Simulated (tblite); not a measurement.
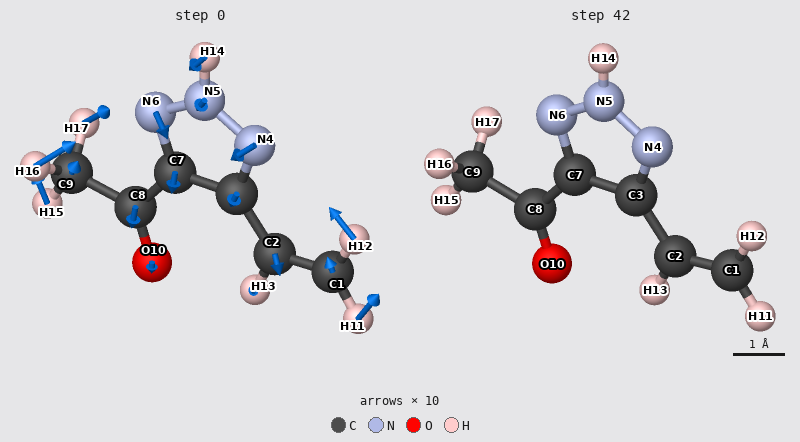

The structure of C₆H₇N₃O before (left) and after (right) a relaxation, at one scale. The blue arrows give the displacements, magnified 10 times.

A ball-and-stick model, seen at a tilt.

Method: tblite, GFN2-xTB geometry optimisation, gas phase. 

> Summarise the run.

H16 moves most after the best rigid fit: 0.11 Å. By element the largest moves are H 0.11 Å, N 0.07 Å, C 0.06 Å, O 0.03 Å. Some distances before and after: N5–N6 1.342 → 1.305 Å, C1–C2 1.355 → 1.328 Å, C8–O10 1.235 → 1.211 Å, C2–C3 1.420 → 1.443 Å. Among the angles between lasting bonds that change: C1–C2–H13 116.8° → 122.1°, C9–C8–O10 119.0° → 123.4°, C7–C8–C9 117.9° → 114.3°. After 42 geometry steps the energy has fallen by 0.207 eV. The run took 0.27 s on 1 thread of Arm Neoverse V1 (shared host).
